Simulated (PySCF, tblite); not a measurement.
**C₆H₁₂GeO: geometry, infrared bands and NMR shifts**

Wanted: the infrared bands and NMR shifts of C₆H₁₂GeO (`C=CCC/C=C/[O][GeH3]`), by calculation.

Programs: tblite 0.8.0 and PySCF 2.14.0, with density-fitted response routines of our own. Each step states its level of theory. These are calculated values for one molecule in the gas phase, unless marked as measured. Atoms are numbered from 0 throughout.

**1. The starting structure**

20 atoms, charge 0, multiplicity 1; geometry from: force field or distance geometry start.

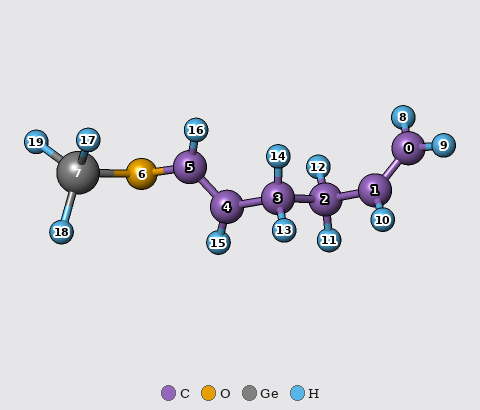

As it starts; carbon purple, oxygen amber, germanium grey, hydrogen blue, atoms numbered.

**2. Relaxing the molecule with GFN2-xTB**

Job settings and geometry (Å):

```
{"job": {"kind": "relax", "xc": "GFN2-xTB", "basis": "xTB"}, "charge": 0, "multiplicity": 1}
C     -3.789900    -0.773800    -0.454600
C     -2.991900     0.117700     0.111100
C     -1.743900     0.631300    -0.531100
C     -0.631400     0.226600     0.413900
C      0.646700     0.699500    -0.147100
C      1.561900    -0.218000    -0.439200
O      2.776000     0.195100    -0.980900
Ge     4.279100    -0.202500    -0.024500
H     -3.616400    -1.184100    -1.448100
H     -4.681500    -1.089200     0.118800
H     -3.226600     0.481900     1.119500
H     -1.820700     1.730200    -0.607900
H     -1.525900     0.159000    -1.487900
H     -0.828600     0.680300     1.401200
H     -0.652400    -0.899100     0.489600
H      0.873300     1.722900    -0.343400
H      1.393300    -1.273000    -0.250300
H      3.975300    -1.430600     0.875900
H      4.649700     1.020800     0.836700
H      5.348800    -0.584200    -1.064400
```

Launch:

```console
$ OMP_NUM_THREADS=1 python probes_run.py task.json out
```

The driver reads the jobs from task.json and runs them one after another.

The log of the run:

```text
step      E/eV     max force
  0    -677.48936    1.653
  1    -677.60833    1.283
  2    -677.69610    0.987
  3    -677.74905    0.620
  4    -677.78062    0.363
  5    -677.79538    0.244
  6    -677.80743    0.286
  7    -677.81458    0.240
  8    -677.82056    0.155
  9    -677.82578    0.173
 10    -677.82960    0.143
 11    -677.83235    0.136
 12    -677.83535    0.149
 13    -677.83848    0.142
 14    -677.84159    0.119
 15    -677.84409    0.100
 16    -677.84607    0.096
 17    -677.84792    0.091
 18    -677.85007    0.108
 19    -677.85271    0.120
 20    -677.85539    0.122
 21    -677.85746    0.099
 22    -677.85889    0.088
 23    -677.86012    0.087
 24    -677.86136    0.080
 25    -677.86241    0.065
 26    -677.86327    0.073
 27    -677.86426    0.087
 28    -677.86582    0.132
 29    -677.86824    0.174
 30    -677.87118    0.157
 31    -677.87379    0.112
 32    -677.87583    0.103
 33    -677.87792    0.121
 34    -677.88065    0.129
 35    -677.88365    0.122
 36    -677.88656    0.139
 37    -677.88970    0.151
 38    -677.89360    0.170
 39    -677.89775    0.152
 40    -677.90076    0.103
 41    -677.90214    0.098
 42    -677.90280    0.109
 43    -677.90404    0.078
 44    -677.90549    0.069
 45    -677.90645    0.064
 46    -677.90723    0.061
 47    -677.90780    0.055
 48    -677.90839    0.041
 49    -677.90883    0.032
 50    -677.90908    0.039
 51    -677.90926    0.045
 52    -677.90947    0.046
 53    -677.90975    0.040
 54    -677.91007    0.037
 55    -677.91038    0.037
 56    -677.91069    0.039
 57    -677.91101    0.032
 58    -677.91134    0.032
 59    -677.91166    0.037
 60    -677.91196    0.040
 61    -677.91225    0.038
 62    -677.91252    0.036
 63    -677.91273    0.029
 64    -677.91289    0.025
 65    -677.91306    0.024
 66    -677.91326    0.023
 67    -677.91346    0.034
 68    -677.91362    0.034
 69    -677.91372    0.023
 70    -677.91381    0.018
 71    -677.91390    0.022
 72    -677.91402    0.030
 73    -677.91413    0.027
 74    -677.91425    0.027
 75    -677.91438    0.031
 76    -677.91456    0.030
 77    -677.91479    0.045
 78    -677.91502    0.043
 79    -677.91520    0.025
 80    -677.91536    0.020
 81    -677.91551    0.027
 82    -677.91566    0.033
 83    -677.91584    0.028
 84    -677.91604    0.028
 85    -677.91627    0.032
 86    -677.91657    0.038
 87    -677.91694    0.048
 88    -677.91735    0.046
 89    -677.91777    0.052
 90    -677.91822    0.045
 91    -677.91873    0.044
 92    -677.91922    0.039
 93    -677.91961    0.035
 94    -677.91986    0.034
 95    -677.91997    0.039
 96    -677.92020    0.037
 97    -677.92038    0.023
 98    -677.92055    0.024
 99    -677.92062    0.023
100    -677.92071    0.021
101    -677.92079    0.018
102    -677.92086    0.015
103    -677.92090    0.017
104    -677.92096    0.019
105    -677.92106    0.024
106    -677.92118    0.025
107    -677.92129    0.027
108    -677.92136    0.018
109    -677.92140    0.017
110    -677.92147    0.016
111    -677.92157    0.023
112    -677.92174    0.030
113    -677.92197    0.034
114    -677.92223    0.036
115    -677.92252    0.036
116    -677.92282    0.039
117    -677.92309    0.040
118    -677.92332    0.039
119    -677.92361    0.036
120    -677.92410    0.046
121    -677.92482    0.064
122    -677.92552    0.072
123    -677.92621    0.061
124    -677.92667    0.058
125    -677.92708    0.051
126    -677.92741    0.029
127    -677.92758    0.025
128    -677.92767    0.023
129    -677.92776    0.017
130    -677.92783    0.014
131    -677.92787    0.012
132    -677.92789    0.011
133    -677.92793    0.014
134    -677.92797    0.014
135    -677.92801    0.011
136    -677.92804    0.012
137    -677.92807    0.013
138    -677.92811    0.018
139    -677.92815    0.023
140    -677.92820    0.022
141    -677.92824    0.021
142    -677.92830    0.023
143    -677.92838    0.022
144    -677.92849    0.029
145    -677.92862    0.033
146    -677.92879    0.039
147    -677.92897    0.042
148    -677.92917    0.035
149    -677.92939    0.035
150    -677.92965    0.036
151    -677.92991    0.039
152    -677.93020    0.038
153    -677.93052    0.043
154    -677.93088    0.045
155    -677.93119    0.037
156    -677.93148    0.036
157    -677.93172    0.052
158    -677.93194    0.062
159    -677.93214    0.060
160    -677.93230    0.032
161    -677.93242    0.022
162    -677.93254    0.024
163    -677.93263    0.041
164    -677.93273    0.031
165    -677.93281    0.026
166    -677.93285    0.015
167    -677.93289    0.019
168    -677.93294    0.022
169    -677.93300    0.023
170    -677.93306    0.017
171    -677.93311    0.015
172    -677.93316    0.015
173    -677.93320    0.021
174    -677.93325    0.021
175    -677.93329    0.014
176    -677.93335    0.015
177    -677.93341    0.018
178    -677.93347    0.023
179    -677.93354    0.022
180    -677.93360    0.018
181    -677.93365    0.019
182    -677.93370    0.026
183    -677.93376    0.018
184    -677.93382    0.012
185    -677.93386    0.011
186    -677.93388    0.011
187    -677.93390    0.008
```

The steps of the relaxation: (not every step is listed)

```
step  energy from step 0 (eV)  largest force (eV/Å)
   0                   0.0000                1.6529
   1                  -0.1190                1.2827
   2                  -0.2067                0.9865
   3                  -0.2597                0.6195
   4                  -0.2913                0.3629
   5                  -0.3060                0.2439
   6                  -0.3181                0.2857
   7                  -0.3252                0.2404
   8                  -0.3312                0.1545
  25                  -0.3730                0.0652
  42                  -0.4134                0.1094
  59                  -0.4223                0.0367
  76                  -0.4252                0.0296
  93                  -0.4303                0.0348
 110                  -0.4321                0.0163
 127                  -0.4382                0.0254
 144                  -0.4391                0.0286
 161                  -0.4431                0.0220
 178                  -0.4441                0.0229
 182                  -0.4443                0.0256
 183                  -0.4444                0.0176
 184                  -0.4445                0.0122
 185                  -0.4445                0.0107
 186                  -0.4445                0.0106
 187                  -0.4445                0.0085
```

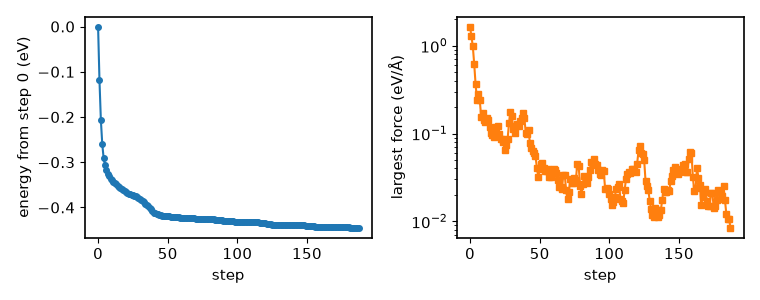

Energy and largest force along the relaxation.

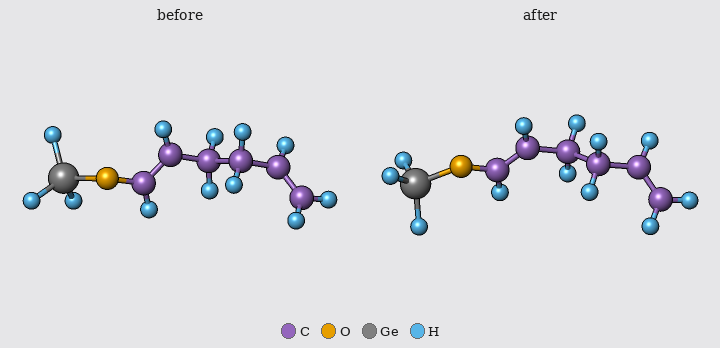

The geometry before (left) and after (right).

Distances of close pairs at the start and the end, largest changes first:

```
   bond  before (Å)  after (Å)  change (Å)
 O6–Ge7       1.825      1.754      -0.071
Ge7–H19       1.540      1.487      -0.053
Ge7–H17       1.553      1.504      -0.049
Ge7–H18       1.541      1.503      -0.038
 C3–H14       1.128      1.092      -0.037
  C0–H9       1.106      1.077      -0.029
  C5–O6       1.392      1.365      -0.027
  C2–C3       1.515      1.537      +0.023
```

The final coordinates are the input of the step that follows.

**3. Vibrational analysis with GFN2-xTB**

Job settings and geometry (Å):

```
{"job": {"kind": "ir", "xc": "GFN2-xTB", "basis": "xTB"}, "charge": 0, "multiplicity": 1}
C     -3.869082    -0.881912    -0.496485
C     -3.132961     0.122576    -0.060452
C     -1.778134     0.473596    -0.584163
C     -0.725940     0.444951     0.536387
C      0.626569     0.812370     0.019126
C      1.666486    -0.005742     0.030464
O      2.874252     0.358083    -0.491327
Ge     4.433286    -0.395412    -0.209764
H     -3.532307    -1.526659    -1.292032
H     -4.840215    -1.101048    -0.086082
H     -3.495474     0.755330     0.740283
H     -1.806185     1.480208    -1.011328
H     -1.488249    -0.222909    -1.372698
H     -1.022609     1.154385     1.314401
H     -0.696355    -0.552639     0.978955
H      0.736521     1.801070    -0.403292
H      1.593336    -1.007267     0.443785
H      4.326427    -1.874556    -0.459809
H      4.869775    -0.150088     1.207812
H      5.255710     0.326343    -1.216512
```

The log of the run:

```text
mode    cm-1     km/mol
  1      20.3      0.71
  2      44.4      0.39
  3      65.1      0.25
  4      73.8      0.07
  5      91.5      0.07
  6     101.0      1.34
  7     175.1      1.28
  8     241.9      4.25
  9     293.7      2.35
 10     351.9      1.53
 11     416.1     22.99
 12     451.5      6.88
 13     561.8     85.75
 14     592.8    102.73
 15     621.6     51.97
 16     658.8    134.93
 17     742.2     19.94
 18     752.5    279.79
 19     786.5    169.01
 20     807.6      3.69
 21     827.7    172.26
 22     895.4     14.10
 23     938.1      0.60
 24     973.4      2.76
 25     993.4     19.94
 26    1023.8     14.28
 27    1056.3      1.17
 28    1068.4     43.50
 29    1135.9      3.43
 30    1147.4    380.15
 31    1179.6     14.37
 32    1230.2      8.30
 33    1252.0      3.47
 34    1269.6      9.05
 35    1298.3      4.56
 36    1308.5      6.65
 37    1340.0      1.99
 38    1417.5      3.04
 39    1476.8      0.63
 40    1478.9      0.76
 41    1718.0     95.14
 42    1722.3     18.03
 43    1931.4    122.61
 44    1987.7    529.03
 45    2107.1    376.16
 46    2945.6     21.18
 47    2952.2     37.52
 48    2982.5      2.84
 49    2987.4     96.84
 50    2991.3     34.85
 51    3048.3     50.84
 52    3080.5     39.07
 53    3097.4     25.34
 54    3123.0     62.77
```

Which atoms move in the most intense modes:

```
cm⁻¹  km/mol                         atoms
 659   134.9              O6 30 %, C1 12 %
 752   279.8  H19 39 %, H17 32 %, H18 20 %
 786   169.0  H19 59 %, H18 21 %, H17 18 %
 828   172.3            H18 49 %, H17 47 %
1147   380.1              C5 38 %, O6 36 %
1931   122.6            H17 48 %, H18 45 %
1988   529.0            H18 51 %, H17 47 %
2107   376.2                      H19 92 %
```

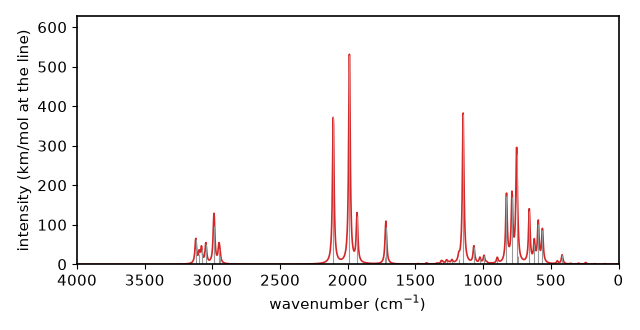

The infrared spectrum from these modes, unscaled. Lines are broadened to a width of 14 cm⁻¹ (Lorentzian).

**4. NMR shieldings: PBE0/pcSseg-1**

The job, as its differences from that of step 3:

```diff
@@ -1,2 +1,2 @@
-{"job": {"kind": "ir", "xc": "GFN2-xTB", "basis": "xTB"}, "charge": 0, "multiplicity": 1}
+{"job": {"kind": "nmr", "xc": "PBE0", "basis": "pcSseg-1"}, "charge": 0, "multiplicity": 1}
 C     -3.869082    -0.881912    -0.496485
```

With the program's defaults for keys left out, this is: GIAO PBE0/pcSseg-1 NMR shielding, non-relativistic, gas phase.

The log of the run:

```text
coarse grid: 73344 points
cycle   1  E = -2387.0075608075  dE =  2.777e-01  |g| = 1.099e+00  |ddm| = 4.051e+00
cycle   2  E = -2386.8391979198  dE =  1.684e-01  |g| = 1.431e+00  |ddm| = 1.622e+00
cycle   3  E = -2387.1355799416  dE = -2.964e-01  |g| = 2.742e-01  |ddm| = 1.177e+00
cycle   4  E = -2387.1479132958  dE = -1.233e-02  |g| = 8.144e-02  |ddm| = 2.293e-01
cycle   5  E = -2387.1489152714  dE = -1.002e-03  |g| = 3.020e-02  |ddm| = 8.525e-02
cycle   6  E = -2387.1491439514  dE = -2.287e-04  |g| = 6.033e-03  |ddm| = 2.922e-02
cycle   7  E = -2387.1491507242  dE = -6.773e-06  |g| = 1.377e-03  |ddm| = 4.993e-03
final grid: 155960 points
cycle   8  E = -2387.1491358800  dE =  4.299e-07  |g| = 1.976e-03  |ddm| = 3.176e-03
cycle   9  E = -2387.1491343928  dE =  1.487e-06  |g| = 3.147e-03  |ddm| = 4.102e-03
cycle  10  E = -2387.1491368028  dE = -2.410e-06  |g| = 2.819e-04  |ddm| = 2.527e-03
cycle  11  E = -2387.1491368217  dE = -1.889e-08  |g| = 3.027e-05  |ddm| = 2.445e-04
cycle  12  E = -2387.1491368219  dE = -1.310e-10  |g| = 1.237e-05  |ddm| = 2.953e-05
converged SCF energy = -2387.1491368219

GIAO shielding tensors (ppm)
atom      isotropic    diamagn.    paramagn.     s11        s22        s33       span
  0 C       66.526     252.199    -185.673    -44.651     87.203    157.026    201.678
  1 C       38.320     255.807    -217.487    -85.218     45.005    155.173    240.390
  2 C      142.952     248.416    -105.464    123.833    139.158    165.864     42.031
  3 C      152.384     250.346     -97.962    135.736    152.656    168.760     33.024
  4 C       68.890     257.060    -188.171    -29.669     90.138    146.200    175.869
  5 C       35.794     256.864    -221.070    -60.301     78.344     89.338    149.639
  6 O      255.025     404.043    -149.018    151.696    289.259    324.119    172.424
  7 Ge    1406.970    2754.713   -1347.744   1294.075   1296.420   1630.413    336.338
  8 H       26.326      31.539      -5.212     23.023     25.682     30.273      7.251
  9 H       26.497      26.618      -0.121     23.604     25.455     30.433      6.829
 10 H       25.569      29.783      -4.214     22.943     24.900     28.863      5.919
 11 H       29.321      31.757      -2.436     25.535     29.252     33.176      7.641
 12 H       29.840      34.067      -4.227     26.315     30.377     32.827      6.512
 13 H       29.449      33.050      -3.601     24.751     29.222     34.374      9.623
 14 H       30.057      34.895      -4.838     26.222     30.862     33.088      6.865
 15 H       26.295      33.784      -7.490     23.478     25.395     30.011      6.533
 16 H       25.263      35.751     -10.489     21.910     23.135     30.742      8.832
 17 H       26.735      28.271      -1.536     20.273     22.736     37.196     16.923
 18 H       26.778      27.721      -0.943     20.198     22.514     37.622     17.424
 19 H       26.983      27.853      -0.871     19.939     22.900     38.108     18.169
```

Run time: 35 s. Hardware: 1 thread of AMD EPYC 7R43, shared host; peak memory 0.97 GiB.

The references, computed at this level on geometries of the same kind, shield at (ppm): 1H TMS 31.72, 13C TMS 186.9, 17O H2O 336.1, 73Ge GeMe4 1331. Their shielding less the atom's gives the shift. The references are single molecules in the gas phase, so shifts against H2O, NH3, PH3, H3PO4 or CFCl3 are not on the usual liquid scales and can be off by tens of ppm. Atoms listed in one row are averaged.

```
        atoms                                                  environment  σ (ppm)  δ (ppm)
           C5                                 alkene carbon bearing oxygen     35.8    151.1
           C1                                                    alkene CH     38.3    148.6
           C0                                         terminal =CH2 carbon     66.5    120.4
           C4                β carbon of an enol-ether or enamine type C=C     68.9    118.0
           C2                                              allylic sp3 CH2    143.0     44.0
           C3                                              allylic sp3 CH2    152.4     34.5
          H16                  hydrogen on an alkene carbon bearing oxygen    25.26     6.45
          H10                                     hydrogen on an alkene CH    25.57     6.15
          H15  hydrogen on a β carbon of an enol-ether or enamine type C=C    26.29     5.42
           H8                           hydrogen on a terminal =CH2 carbon    26.33     5.39
           H9                           hydrogen on a terminal =CH2 carbon    26.50     5.22
H17, H18, H19                          hydrogen on a germanium bonded to O    26.83     4.89
     H11, H12                               hydrogen on an allylic sp3 CH2    29.58     2.14
     H13, H14                               hydrogen on an allylic sp3 CH2    29.75     1.96
           O6                                       oxygen bonded to C, Ge    255.0     81.1
          Ge7                                   germanium bonded to O, 3 H     1407      -76
```

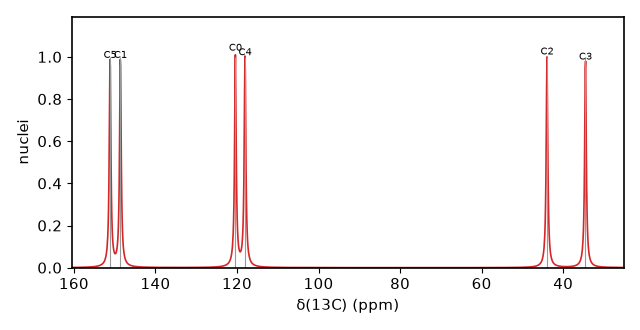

13C lines at the computed shifts, without couplings. Lines are broadened to a width of 0.47 ppm (Lorentzian).

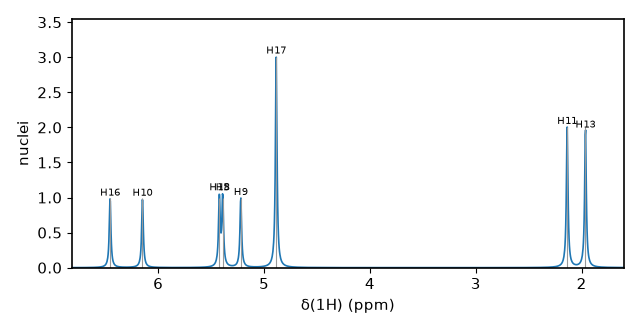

1H lines at the computed shifts, without couplings. Lines are broadened to a width of 0.02 ppm (Lorentzian).

Charges from the same density, by scheme (e):

```
atoms  Mulliken    IAO  Hirshfeld  ESP fit
   C0     -0.15  -0.33      -0.11    -0.50
   C1     -0.24  -0.13      -0.04    -0.15
   C2     -0.18  -0.26      -0.07     0.07
   C3     -0.19  -0.25      -0.07     0.05
   C4     -0.23  -0.21      -0.08    -0.41
   C5      0.21   0.04       0.01     0.03
   O6     -0.68  -0.57      -0.22    -0.34
  Ge7      0.53   0.75       0.40     0.46
```

Mulliken charges:

C0 -0.15; C1 -0.24; C2 -0.18; C3 -0.19; C4 -0.23; C5 0.21; O6 -0.68; Ge7 0.53; H8 0.11; H9 0.11; H10 0.10; H11 0.13; H12 0.12; H13 0.13; H14 0.12; H15 0.10; H16 0.09; H17 -0.03; H18 -0.03; H19 -0.02

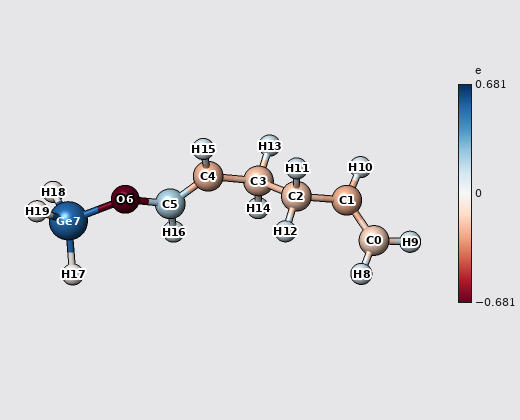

Mulliken charges, as colours on the atoms.

Mayer bond orders: C0–C1 1.99, C1–C2 1.03, C2–C3 1.00, C3–C4 1.05, C4–C5 1.86, C5–O6 0.95, O6–Ge7 0.79.

**5. What came out**

```
                                                              quantity                                               value
                             strongest single infrared mode (GFN2-xTB)                               1988 cm⁻¹, 529 km/mol
                                          zero-point energy (GFN2-xTB)                                       97.0 kcal/mol
                                13C shifts against TMS (PBE0/pcSseg-1)          151.1, 148.6, 120.4, 118.0, 44.0, 34.5 ppm
1H shifts against TMS (PBE0/pcSseg-1, means over atoms taken as alike)  6.45, 6.15, 5.42, 5.39, 5.22, 4.89, 2.14, 1.96 ppm
                                17O shifts against H2O (PBE0/pcSseg-1)                                            81.1 ppm
                             73Ge shifts against GeMe4 (PBE0/pcSseg-1)                                             -76 ppm
```

In words: Relaxing lowered the energy by 0.445 eV in 187 steps; the close pair that moved most is O6–Ge7, from 1.825 to 1.754 Å. No mode is imaginary among the 54: a minimum at this level. The strongest single mode, at 1988 cm⁻¹, moves mainly H18 and H17. GFN2-xTB is a fitted tight-binding method: band positions and strengths are rough. Its intensities can rank the bands wrongly. At PBE0/pcSseg-1: Shielding is most anisotropic at Ge7 (span 336 ppm, paramagnetic term -1348 ppm). Spin-orbit coupling is left out, which matters for shieldings and couplings at and beside the heavy atoms.
